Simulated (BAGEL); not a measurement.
**B3LYP/6-31G(d) (density fitting with qzvpp-jkfit, spherical functions) run of CH5AsS (SMILES [H][As]([H])SC)**

Aim: the energy change on altering one bond length of CH5AsS at B3LYP/6-31G* (density fitting with qzvpp-jkfit, spherical functions), from 2 runs. 

The results are computed with BAGEL 1.2.2.

1 further run of the same task is left out (set aside as unsound or not needed).

## Step 1: The system as given

The species is CH5AsS (8 atoms), meant as a singlet with charge 0. SMILES: `[H][As]([H])SC`. Geometry: a GFN2-xTB relaxation, a rough one for these elements and not checked as a minimum. This is one conformer, not always the lowest.

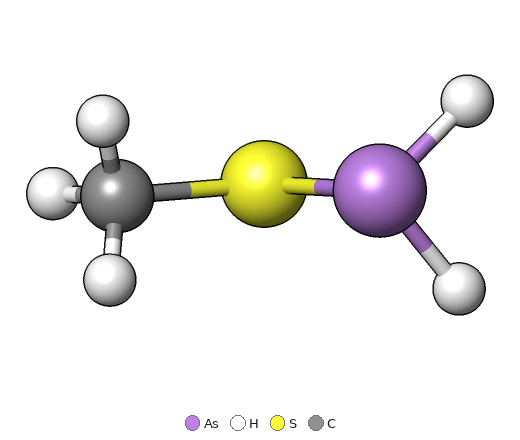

The structure, seen from a chosen angle (arsenic purple, hydrogen white, sulfur yellow, carbon grey).

## Step 2: The energy at B3LYP/6-31G(d) (density fitting with qzvpp-jkfit, spherical functions)

Input file input.json:

```json
{ "bagel": [

{
  "title": "molecule",
  "basis": "6-31gs.json",
  "df_basis": "qzvpp-jkfit",
  "angstrom": true,
  "geometry": [
    { "atom": "As", "xyz": [       0.771300,       1.539280,       0.101560 ] },
    { "atom": "H", "xyz": [       2.030290,       1.546000,      -0.720430 ] },
    { "atom": "H", "xyz": [       0.206330,       2.601130,      -0.793130 ] },
    { "atom": "S", "xyz": [      -0.197270,      -0.132960,      -0.996110 ] },
    { "atom": "C", "xyz": [      -0.634210,      -1.222710,       0.410340 ] },
    { "atom": "H", "xyz": [       0.263710,      -1.533520,       0.937250 ] },
    { "atom": "H", "xyz": [      -1.124060,      -2.087910,      -0.022170 ] },
    { "atom": "H", "xyz": [      -1.316090,      -0.709300,       1.082690 ] }
  ]
},

{ "title": "ks", "xc_func": "b3lyp" },

{ "title": "print", "file": "orbitals.molden", "orbitals": true }

]}
```

The basis set 6-31G* is read from a file made from the Basis Set Exchange's data (not shown).

Command:

```console
$ BAGEL_NUM_THREADS=1 BAGEL input.json > input.out
```

Standard output:

```text
* using 1 threads per process

  ===============================================================
  ===============================================================

  *** Geometry ***

  { "atom" : "As", "xyz" : [      1.457546,      2.908818,      0.191921 ] },
  { "atom" : "H", "xyz" : [      3.836692,      2.921517,     -1.361415 ] },
  { "atom" : "H", "xyz" : [      0.389907,      4.915423,     -1.498798 ] },
  { "atom" : "S", "xyz" : [     -0.372786,     -0.251258,     -1.882375 ] },
  { "atom" : "C", "xyz" : [     -1.198483,     -2.310587,      0.775430 ] },
  { "atom" : "H", "xyz" : [      0.498340,     -2.897933,      1.771146 ] },
  { "atom" : "H", "xyz" : [     -2.124166,     -3.945578,     -0.041895 ] },
  { "atom" : "H", "xyz" : [     -2.487050,     -1.340383,      2.045988 ] },

  Number of auxiliary basis functions:      559

  Since a DF basis is specified, we compute 2- and 3-index integrals:
    o Being stored without compression. Storage requirement is 0.024 GB

  Number of basis functions:       74
  Number of electrons      :       60

    * METHOD: MOLECULE                             0.93

  *** Kohn-Sham DFT ***

    * Removing 13585 points whose weight is below 1.00e-10
    * Grid points: 105663

  === Nuclear Repulsion ===
   254.2669275928

       - DIIS with orbital gradients will be used.

  === KS iteration (b3lyp / 6-31gs.json) ===
      0      -2570.28781920          0.11703874           0.83
      1      -2265.97307053          0.24235702           0.83
      2      -2408.04383830          0.13781658           0.91
      3      -2525.81690770          0.17568357           0.95
      4      -2669.76076665          0.11508708           0.90
      5      -2673.85999783          0.06237953           0.94
      6      -2674.03961415          0.04082437           0.95
      7      -2674.87745398          0.00866424           0.88
      8      -2674.90796339          0.00753038           0.92
      9      -2674.92470107          0.00229423           0.78
     10      -2674.92892088          0.00029932           0.91
     11      -2674.92896043          0.00010113           0.95
     12      -2674.92896502          0.00002288           0.91
     13      -2674.92896530          0.00001276           0.89
     14      -2674.92896537          0.00000139           0.88
     15      -2674.92896537          0.00000071           0.88
     16      -2674.92896537          0.00000015           0.71
     17      -2674.92896537          0.00000006           0.85
     18      -2674.92896537          0.00000001           0.93
     19      -2674.92896537          0.00000000           0.87
    * SCF iteration converged.

    * Permanent dipole moment:
           (   -0.058369,     0.017768,    -0.439262) a.u.

    * METHOD: KS                                  19.05

    * METHOD: PRINT                                0.01

  ===============================================================
```

Run time: 20 s. Hardware: 1 thread of Intel Xeon at 2.50GHz (Skylake/Cascade Lake), shared host; peak memory 0.43 GiB.

## Step 3: The distorted shape at the same level

Input file calc.json:

```json
{ "bagel" : [

{
  "title" : "molecule",
  "basis" : "6-31gs.json",
  "df_basis" : "qzvpp-jkfit",
  "angstrom" : true,
  "geometry" : [
    { "atom" : "As", "xyz" : [    0.873557,    1.462287,    0.000732 ] },
    { "atom" : "H", "xyz" : [    2.132547,    1.469007,   -0.821258 ] },
    { "atom" : "H", "xyz" : [    0.308587,    2.524137,   -0.893958 ] },
    { "atom" : "S", "xyz" : [   -0.095013,   -0.209953,   -1.096938 ] },
    { "atom" : "C", "xyz" : [   -0.531953,   -1.299703,    0.309512 ] },
    { "atom" : "H", "xyz" : [    0.365967,   -1.610513,    0.836422 ] },
    { "atom" : "H", "xyz" : [   -1.021803,   -2.164903,   -0.122998 ] },
    { "atom" : "H", "xyz" : [   -1.316090,   -0.709300,    1.082690 ] }
  ]
},
{ "title" : "ks", "xc_func" : "b3lyp" },
{ "title" : "print", "file" : "orbitals.molden", "orbitals" : true }

]}
```

The basis set 6-31G* is read from a file made from the Basis Set Exchange's data (not shown).

Command:

```console
$ BAGEL_NUM_THREADS=1 BAGEL calc.json > calc.out
```

Standard output:

```text
* using 1 threads per process

  ===============================================================
  ===============================================================

  *** Geometry ***

  { "atom" : "As", "xyz" : [      1.650783,      2.763322,      0.001383 ] },
  { "atom" : "H", "xyz" : [      4.029930,      2.776021,     -1.551953 ] },
  { "atom" : "H", "xyz" : [      0.583145,      4.769928,     -1.689336 ] },
  { "atom" : "S", "xyz" : [     -0.179549,     -0.396754,     -2.072912 ] },
  { "atom" : "C", "xyz" : [     -1.005245,     -2.456083,      0.584893 ] },
  { "atom" : "H", "xyz" : [      0.691577,     -3.043428,      1.580609 ] },
  { "atom" : "H", "xyz" : [     -1.930928,     -4.091074,     -0.232433 ] },
  { "atom" : "H", "xyz" : [     -2.487050,     -1.340383,      2.045988 ] },

  Number of auxiliary basis functions:      559

  Since a DF basis is specified, we compute 2- and 3-index integrals:
    o Being stored without compression. Storage requirement is 0.024 GB

  Number of basis functions:       74
  Number of electrons      :       60

    * METHOD: MOLECULE                             0.83

  *** Kohn-Sham DFT ***

    * Removing 13388 points whose weight is below 1.00e-10
    * Grid points: 105860

  === Nuclear Repulsion ===
   253.6018928218

       - DIIS with orbital gradients will be used.

  === KS iteration (b3lyp / 6-31gs.json) ===
      0      -2570.59190647          0.11689230           1.03
      1      -2267.83115923          0.23989198           0.95
      2      -2408.53859713          0.13799994           0.84
      3      -2525.83788899          0.17281403           0.78
      4      -2669.74430170          0.11723402           0.89
      5      -2673.45521771          0.06981718           0.93
      6      -2673.71444112          0.05290743           0.94
      7      -2674.82470226          0.01281028           0.88
      8      -2674.86812812          0.01080740           0.83
      9      -2674.91237996          0.00255625           0.82
     10      -2674.91750903          0.00039472           0.97
     11      -2674.91758789          0.00007392           1.01
     12      -2674.91759080          0.00001744           0.83
     13      -2674.91759097          0.00000284           0.96
     14      -2674.91759098          0.00000173           0.95
     15      -2674.91759098          0.00000032           0.80
     16      -2674.91759098          0.00000015           0.91
     17      -2674.91759098          0.00000004           0.85
     18      -2674.91759098          0.00000002           0.89
     19      -2674.91759098          0.00000001           0.84
    * SCF iteration converged.

    * Permanent dipole moment:
           (   -0.093262,     0.011121,    -0.401146) a.u.

    * METHOD: KS                                  19.20

    * METHOD: PRINT                                0.02

  ===============================================================
```

Run time: 21 s. Hardware: 1 thread of Intel Xeon at 2.50GHz (Skylake/Cascade Lake), shared host; peak memory 0.43 GiB.

## Step 4: Summary of results

At B3LYP/6-31G* (density fitting with qzvpp-jkfit, spherical functions):

```
                                                         quantity           value
                                        first shape: total energy  -2674.92897 Eh
                                       first shape: dipole moment          1.13 D
                                         first shape: HOMO energy        -6.32 eV
                                         first shape: LUMO energy        -0.61 eV
                                       first shape: HOMO–LUMO gap         5.70 eV
                                    distorted shape: total energy  -2674.91759 Eh
                                   distorted shape: dipole moment          1.05 D
                                     distorted shape: HOMO energy        -6.32 eV
                                     distorted shape: LUMO energy        -0.65 eV
                                   distorted shape: HOMO–LUMO gap         5.67 eV
energy change with the C5–H8 bond stretched from 1.087 to 1.250 Å        0.310 eV
```

With the C5–H8 bond stretched from 1.087 to 1.250 Å the energy rises by 0.31 eV (29.9 kJ/mol). The first shape isn't relaxed at this level, so the change isn't measured from a minimum.
